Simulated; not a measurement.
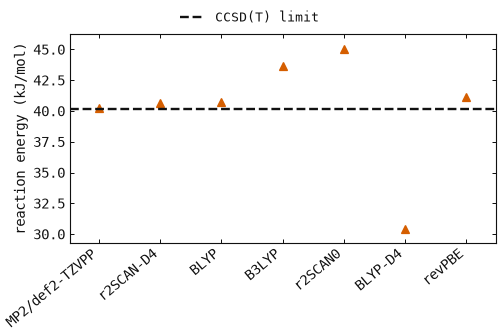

Electronic reaction energy of SnHCl₃ ([Cl][SnH]([Cl])[Cl]) + InHIF ([F][InH][I]) → SnICl₃ ([Cl][Sn]([Cl])([Cl])[I]) + InH₂F ([F][InH2]) (SMILES in brackets) at several levels (functionals in def2-TZVPP unless a basis is named), isolated molecules at PBE0-D4 triple-zeta geometries, minima by their frequencies, no zero-point or thermal terms. The line is frozen-core CCSD(T) at the basis limit (MP2 extrapolated from triple and quadruple zeta, plus CCSD(T) less MP2 in a smaller set). No dispersion term is added to BLYP, B3LYP, r2SCAN0 and revPBE. The distance of MP2/def2-TZVPP to the limit includes basis error. Core potentials past Kr.

### What do zero-point energy and temperature add?

Zero-point change −2.9 kJ/mol; at 298.15 K and 1 bar the CCSD(T) limit plus thermal terms gives an enthalpy of reaction of 38.6 and a free energy of 41.3 kJ/mol (harmonic PBE0-D4 modes, ideal gas).

### Which level comes closest to the line (CCSD(T) limit), and which misses most?

Closest MP2/def2-TZVPP (40.2 kJ/mol), against 40.1 kJ/mol; farthest BLYP-D4 (30.4 kJ/mol).

Caveats: outer-core shells are correlated without core-valence functions, which makes the correlated values less sure; spin-orbit coupling is left out, and with In, Sn and I it can shift these values.
